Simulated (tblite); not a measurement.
**CH$_{4}$B$_{2}$F$_{2}$O$_{2}$: geometry relaxation**

The run: geometry relaxation of CH$_{4}$B$_{2}$F$_{2}$O$_{2}$, SMILES OB(O)CB(F)F. Method and program: GFN2-xTB geometry optimisation, gas phase (tblite 0.8.0).

It belongs to a series of runs on one base structure; here: H on C replaced by B(OH)2.

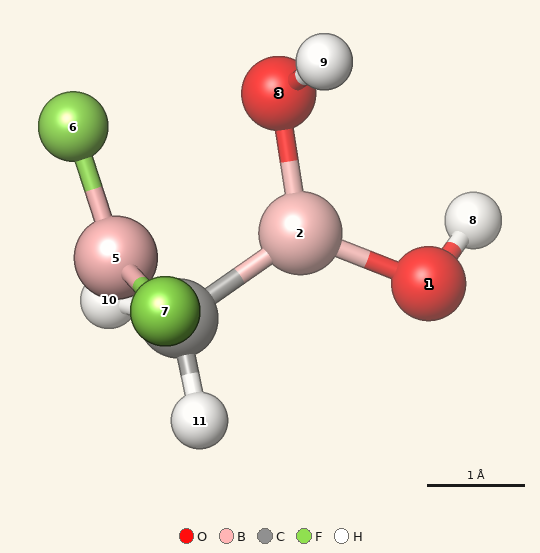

**Figure 1.** The structure as given in the input (ball-and-stick view, seen at a tilt; atoms are numbered from 1 in the order of the input). Bond lengths as drawn: B–C 1.58 to 1.59 Å, B–F 1.43 to 1.47 Å, B–O 1.44 to 1.47 Å, C–H 1.09 to 1.12 Å and H–O 0.99 to 1.00 Å.

Input file
```
{"job": {"kind": "relax", "xc": "GFN2-xTB", "basis": "xTB"}, "charge": 0, "multiplicity": 1}
O     -1.624300    -0.340000    -1.362600
B     -0.812500    -0.199800    -0.178900
O     -1.167800     0.784500     0.853700
C      0.580000    -0.913400     0.030900
B      1.611800     0.246800     0.385900
F      1.420400     1.097400     1.523500
F      2.270000     0.848300    -0.780300
H     -2.566100    -0.180000    -1.053100
H     -1.106200     1.674200     0.434600
H      0.468100    -1.534900     0.957400
H      0.932000    -1.480500    -0.837100
```

The first line tells a small driver script what to run in tblite; the rest is the geometry in Å.

Command:
```bash
OMP_NUM_THREADS=1 python <driver script> task.json out
```

The program's output
```
step      E/eV     max force
  0    -663.06091    3.576
  1    -663.78858    2.316
  2    -664.06909    2.451
  3    -664.16445    0.748
  4    -664.21753    0.573
  5    -664.25040    0.683
  6    -664.27814    0.604
  7    -664.31062    0.472
  8    -664.33691    0.418
  9    -664.35789    0.361
 10    -664.37432    0.330
 11    -664.39001    0.336
 12    -664.40414    0.382
 13    -664.42195    0.443
 14    -664.44830    0.845
 15    -664.48469    1.098
 16    -664.54177    0.891
 17    -664.51959    2.543
 18    -664.61423    0.704
 19    -664.63424    0.341
 20    -664.65496    1.024
 21    -664.66925    0.593
 22    -664.68866    0.339
 23    -664.69528    0.349
 24    -664.70891    0.286
 25    -664.71785    0.244
 26    -664.72302    0.197
 27    -664.72559    0.327
 28    -664.72786    0.154
 29    -664.73090    0.131
 30    -664.73346    0.220
 31    -664.73651    0.221
 32    -664.73838    0.128
 33    -664.73986    0.090
 34    -664.74131    0.090
 35    -664.74312    0.125
 36    -664.74498    0.107
 37    -664.74664    0.134
 38    -664.74796    0.148
 39    -664.74899    0.123
 40    -664.74978    0.099
 41    -664.75040    0.084
 42    -664.75088    0.084
 43    -664.75133    0.097
 44    -664.75183    0.083
 45    -664.75238    0.065
 46    -664.75281    0.052
 47    -664.75307    0.046
 48    -664.75325    0.041
 49    -664.75338    0.030
 50    -664.75351    0.032
 51    -664.75361    0.032
 52    -664.75370    0.023
 53    -664.75380    0.029
 54    -664.75389    0.024
 55    -664.75397    0.028
 56    -664.75407    0.033
 57    -664.75422    0.036
 58    -664.75450    0.052
 59    -664.75499    0.061
 60    -664.75556    0.060
 61    -664.75587    0.043
 62    -664.75606    0.042
 63    -664.75623    0.044
 64    -664.75644    0.058
 65    -664.75672    0.061
 66    -664.75723    0.087
 67    -664.75781    0.082
 68    -664.75836    0.067
 69    -664.75893    0.048
 70    -664.75925    0.045
 71    -664.75931    0.109
 72    -664.75953    0.050
 73    -664.75960    0.043
 74    -664.75977    0.022
 75    -664.75985    0.020
 76    -664.75990    0.014
 77    -664.75992    0.013
 78    -664.75994    0.012
 79    -664.75996    0.012
 80    -664.76000    0.017
 81    -664.76004    0.020
 82    -664.76008    0.017
 83    -664.76012    0.018
 84    -664.76018    0.027
 85    -664.76027    0.037
 86    -664.76039    0.038
 87    -664.76051    0.028
 88    -664.76058    0.020
 89    -664.76063    0.021
 90    -664.76074    0.035
 91    -664.76093    0.058
 92    -664.76125    0.075
 93    -664.76160    0.062
 94    -664.76193    0.072
 95    -664.76218    0.043
 96    -664.76235    0.113
 97    -664.76282    0.062
 98    -664.76337    0.137
 99    -664.76489    0.112
100    -664.75983    0.540
101    -664.76588    0.100
102    -664.76634    0.084
103    -664.76676    0.133
104    -664.76700    0.047
105    -664.76717    0.037
106    -664.76752    0.074
107    -664.76782    0.059
108    -664.76810    0.042
109    -664.76816    0.049
110    -664.76814    0.067
111    -664.76823    0.012
112    -664.76825    0.026
113    -664.76826    0.024
114    -664.76831    0.018
115    -664.76833    0.019
116    -664.76837    0.017
117    -664.76840    0.019
118    -664.76842    0.023
119    -664.76843    0.008
```

Trajectory as extended XYZ (Å, eV, eV/Å), 10 of the 120 frames kept, from step=0 to step=119
```
11
Properties=species:S:1:pos:R:3:forces:R:3 step=0 energy=-663.06091
O    -1.6243   -0.3400   -1.3626   -0.2090   0.1690   3.3250
B    -0.8125   -0.1998   -0.1789   -1.6370   1.7080  -0.6130
O    -1.1678    0.7845    0.8537    0.3390  -0.5440  -2.4250
C     0.5800   -0.9134    0.0309    1.0560  -0.2340   0.9950
B     1.6118    0.2468    0.3859   -0.4900   2.9630  -0.9420
F     1.4204    1.0974    1.5235    1.1210  -1.9820  -2.7570
F     2.2700    0.8483   -0.7803   -1.0880  -1.1420   3.1440
H    -2.5661   -0.1800   -1.0531    1.5340   0.0090  -0.9330
H    -1.1062    1.6742    0.4346   -0.3780  -1.0430   0.7200
H     0.4681   -1.5349    0.9574    0.0360   0.1740  -0.9450
H     0.9320   -1.4805   -0.8371   -0.2850  -0.0790   0.4300
11
Properties=species:S:1:pos:R:3:forces:R:3 step=13 energy=-664.42195
O    -1.6600   -0.5528   -1.1394    0.2070   0.0750  -0.0980
B    -0.8436   -0.1725   -0.1364   -0.0940   0.3340  -0.1850
O    -1.1568    0.8075    0.7471    0.2810   0.1800   0.2480
C     0.6071   -0.8691    0.0457   -0.3250  -0.1560   0.0050
B     1.6103    0.2999    0.2928   -0.1490   0.1680  -0.0680
F     1.6256    0.9774    1.4291    0.2130  -0.0820  -0.0600
F     2.3501    0.8579   -0.6555    0.0170  -0.1160   0.1060
H    -2.4626   -0.0435   -1.2725    0.0090  -0.1000   0.0960
H    -1.4062    1.7057    0.5523   -0.3570  -0.2270  -0.1330
H     0.5142   -1.5075    0.9156    0.1050  -0.0800   0.2100
H     0.8273   -1.5003   -0.8050    0.0920   0.0040  -0.1220
11
Properties=species:S:1:pos:R:3:forces:R:3 step=26 energy=-664.72302
O    -1.6028   -0.4907   -1.1254   -0.1070  -0.0010   0.0020
B    -0.8073   -0.0494   -0.1291   -0.0330  -0.0250  -0.0260
O    -1.0795    1.0214    0.6486   -0.1430  -0.1060   0.0650
C     0.5835   -0.8273    0.0908    0.1000  -0.0010  -0.0370
B     1.6859    0.2653    0.2895   -0.0160  -0.0220   0.0010
F     1.9068    0.8575    1.4468    0.1020  -0.0170   0.0210
F     2.4081    0.7621   -0.7004    0.0200  -0.0100   0.0020
H    -2.4248   -0.0251   -1.2929    0.0340  -0.0110   0.0100
H    -1.9422    1.4354    0.5684    0.0980   0.0130  -0.0480
H     0.5212   -1.4876    0.9530   -0.1110   0.1380   0.0860
H     0.7565   -1.4589   -0.7752    0.0570   0.0410  -0.0770
11
Properties=species:S:1:pos:R:3:forces:R:3 step=40 energy=-664.74978
O    -1.6300   -0.4882   -1.1481    0.0660  -0.0250  -0.0700
B    -0.8332   -0.0435   -0.1536    0.0000  -0.0070   0.0300
O    -1.1617    0.9769    0.6677   -0.0380   0.0460   0.0250
C     0.5802   -0.7747    0.0900    0.0200   0.0210   0.0050
B     1.7332    0.2679    0.2893   -0.0010  -0.0420  -0.0130
F     2.0719    0.7763    1.4589   -0.0020  -0.0130  -0.0100
F     2.4558    0.7446   -0.7113   -0.0300   0.0040   0.0080
H    -2.4572   -0.0287   -1.3007   -0.0020  -0.0240   0.0190
H    -2.0171    1.3945    0.5477    0.0370  -0.0050   0.0100
H     0.4762   -1.3885    0.9837   -0.0060   0.0270   0.0070
H     0.7873   -1.4339   -0.7495   -0.0430   0.0180  -0.0110
11
Properties=species:S:1:pos:R:3:forces:R:3 step=53 energy=-664.75380
O    -1.5960   -0.4743   -1.1694    0.0030   0.0060   0.0050
B    -0.8352   -0.0259   -0.1474   -0.0090  -0.0090  -0.0070
O    -1.1957    0.9743    0.6856   -0.0020  -0.0130  -0.0150
C     0.5766   -0.7568    0.0988   -0.0270  -0.0090   0.0040
B     1.7499    0.2602    0.2831    0.0010  -0.0030   0.0080
F     2.1262    0.7337    1.4564    0.0140   0.0050  -0.0140
F     2.4534    0.7487   -0.7245   -0.0170   0.0080   0.0020
H    -2.4496   -0.0632   -1.3158    0.0210   0.0120   0.0000
H    -2.0488    1.3894    0.5491    0.0030   0.0020   0.0060
H     0.4686   -1.3596    0.9992    0.0060   0.0000   0.0030
H     0.7559   -1.4238   -0.7410    0.0060   0.0020   0.0070
11
Properties=species:S:1:pos:R:3:forces:R:3 step=66 energy=-664.75723
O    -1.5590   -0.4522   -1.1963   -0.0010   0.0140   0.0040
B    -0.8351   -0.0354   -0.1354   -0.0070  -0.0040  -0.0170
O    -1.2151    0.9506    0.7058   -0.0040   0.0000   0.0050
C     0.5690   -0.7726    0.1350    0.0020   0.0000   0.0000
B     1.7362    0.2584    0.2764    0.0260   0.0310   0.0060
F     2.1931    0.7032    1.4337   -0.0080  -0.0150  -0.0850
F     2.3445    0.7952   -0.7699   -0.0070   0.0000   0.0730
H    -2.3968   -0.0211   -1.3723    0.0070   0.0050   0.0040
H    -2.0553    1.3860    0.5508    0.0140  -0.0260  -0.0040
H     0.4737   -1.3620    1.0447   -0.0050   0.0130  -0.0010
H     0.7502   -1.4476   -0.6985   -0.0160  -0.0170   0.0160
11
Properties=species:S:1:pos:R:3:forces:R:3 step=79 energy=-664.75996
O    -1.5129   -0.4109   -1.2382    0.0050   0.0070   0.0040
B    -0.8357   -0.0369   -0.1316    0.0000   0.0010  -0.0050
O    -1.2590    0.9125    0.7315   -0.0080  -0.0050  -0.0030
C     0.5604   -0.7734    0.1726   -0.0110  -0.0020  -0.0010
B     1.7370    0.2547    0.2561    0.0070   0.0010  -0.0050
F     2.3060    0.6302    1.3864   -0.0040   0.0070  -0.0050
F     2.2452    0.8585   -0.8051    0.0000  -0.0080   0.0020
H    -2.3415    0.0304   -1.4316    0.0060  -0.0010  -0.0030
H    -2.0952    1.3442    0.5486    0.0020   0.0000   0.0120
H     0.4728   -1.3146    1.1120   -0.0030   0.0010   0.0020
H     0.7284   -1.4920   -0.6266    0.0050  -0.0010   0.0010
11
Properties=species:S:1:pos:R:3:forces:R:3 step=93 energy=-664.76160
O    -1.4780   -0.3571   -1.2751    0.0270   0.0120   0.0450
B    -0.8327   -0.0369   -0.1323   -0.0320  -0.0140   0.0020
O    -1.2820    0.8596    0.7733   -0.0240   0.0040  -0.0170
C     0.5588   -0.7802    0.1814   -0.0110   0.0040   0.0100
B     1.7340    0.2525    0.2380    0.0380   0.0090  -0.0470
F     2.2768    0.6966    1.3574   -0.0390  -0.0250  -0.0410
F     2.2640    0.7998   -0.8446   -0.0130  -0.0200   0.0360
H    -2.3082    0.0816   -1.4682    0.0240   0.0080   0.0090
H    -2.1156    1.3016    0.6031    0.0120  -0.0140  -0.0070
H     0.4691   -1.2910    1.1371   -0.0050  -0.0020   0.0120
H     0.7193   -1.5239   -0.5962    0.0220   0.0380  -0.0030
11
Properties=species:S:1:pos:R:3:forces:R:3 step=106 energy=-664.76752
O    -1.3291   -0.1525   -1.3429    0.0190   0.0180   0.0460
B    -0.8366   -0.0395   -0.0900   -0.0250   0.0190  -0.0030
O    -1.4277    0.6642    0.9016    0.0200  -0.0420  -0.0570
C     0.5496   -0.7867    0.2337   -0.0050  -0.0070   0.0070
B     1.7313    0.2351    0.1565    0.0140   0.0140   0.0430
F     2.1958    0.8954    1.2029   -0.0090  -0.0120  -0.0290
F     2.3398    0.5594   -0.9706    0.0020   0.0030  -0.0070
H    -2.1392    0.3133   -1.5544   -0.0120  -0.0050  -0.0020
H    -2.2524    1.1114    0.7058    0.0060   0.0030   0.0080
H     0.4895   -1.2184    1.2298   -0.0020   0.0080  -0.0140
H     0.6844   -1.5790   -0.4984   -0.0080   0.0000   0.0100
11
Properties=species:S:1:pos:R:3:forces:R:3 step=119 energy=-664.76843
O    -1.2565   -0.0324   -1.3636   -0.0020  -0.0010  -0.0030
B    -0.8374   -0.0359   -0.0804    0.0020   0.0020   0.0030
O    -1.5005    0.5484    0.9400   -0.0060   0.0010   0.0000
C     0.5471   -0.7811    0.2546    0.0000  -0.0040   0.0030
B     1.7362    0.2265    0.1203    0.0000  -0.0020   0.0060
F     2.1639    0.9862    1.1133   -0.0030  -0.0030  -0.0070
F     2.3874    0.4383   -1.0094    0.0020   0.0040  -0.0010
H    -2.0744    0.4207   -1.5731    0.0020   0.0000   0.0020
H    -2.3204    1.0051    0.7462    0.0040   0.0000   0.0010
H     0.4909   -1.1673    1.2691   -0.0010   0.0010  -0.0040
H     0.6692   -1.6057   -0.4428    0.0010   0.0020   0.0010
```

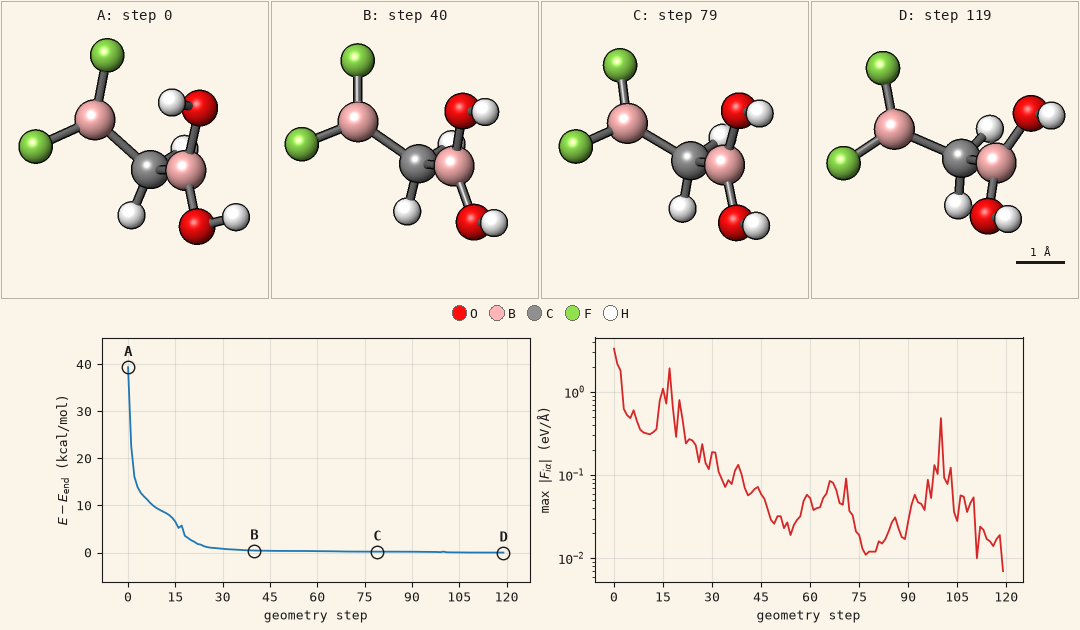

**Figure 2.** Frames of the relaxation (ball-and-stick view, seen at a tilt) above the curves, on which the letters mark them (steps are counted from 0).

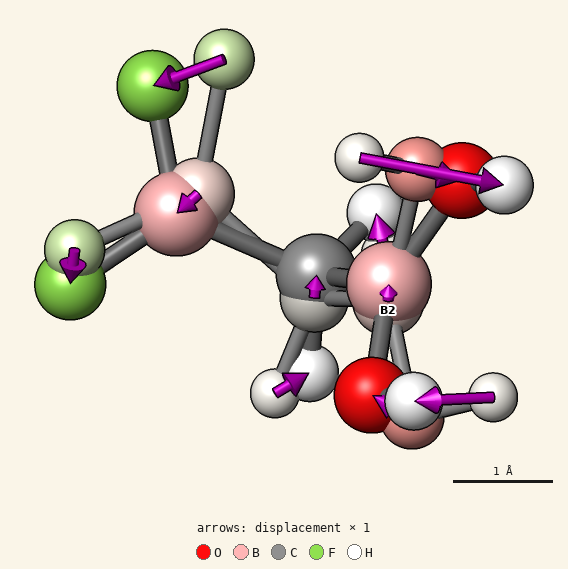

**Figure 3.** Start (faint) and end (solid) with the displacements as pink arrows, at true length (ball-and-stick view, seen at a tilt). The two geometries are laid on each other by the best rigid fit. The atom that moves furthest after the best rigid fit is H9 (1.50 Å). By element the largest moves are H 1.50 Å, F 0.84 Å, O 0.47 Å, B 0.31 Å, C 0.24 Å. Among the contacts that change: B5–F7 1.468 → 1.321 Å, B2–O3 1.470 → 1.350 Å, B5–F6 1.433 → 1.321 Å, O1–B2 1.442 → 1.350 Å. Among the angles that change: B2–O1–H8 105.0° → 118.3°, B2–O3–H9 106.9° → 118.3°, C4–B5–F7 114.3° → 123.5°. The energy falls by 39.4 kcal/mol in 119 geometry steps. Largest force component: 3.3 eV/Å at the start, 0.007 eV/Å at the end. (Atoms are counted from 1 in the order of the input.)

Results in brief

| quantity | value |
| --- | --- |
| outcome | converged |
| total energy | −664.7684 eV |
| hardware | 1 CPU thread, shared host |
| peak memory | 0.23 GiB |

Run time: the GFN2-xTB geometry optimisation behind this (11 atoms in its input) took 0.45 s (wall time) on one thread of Arm Neoverse V1. The machine was shared with other jobs, which can slow a run.
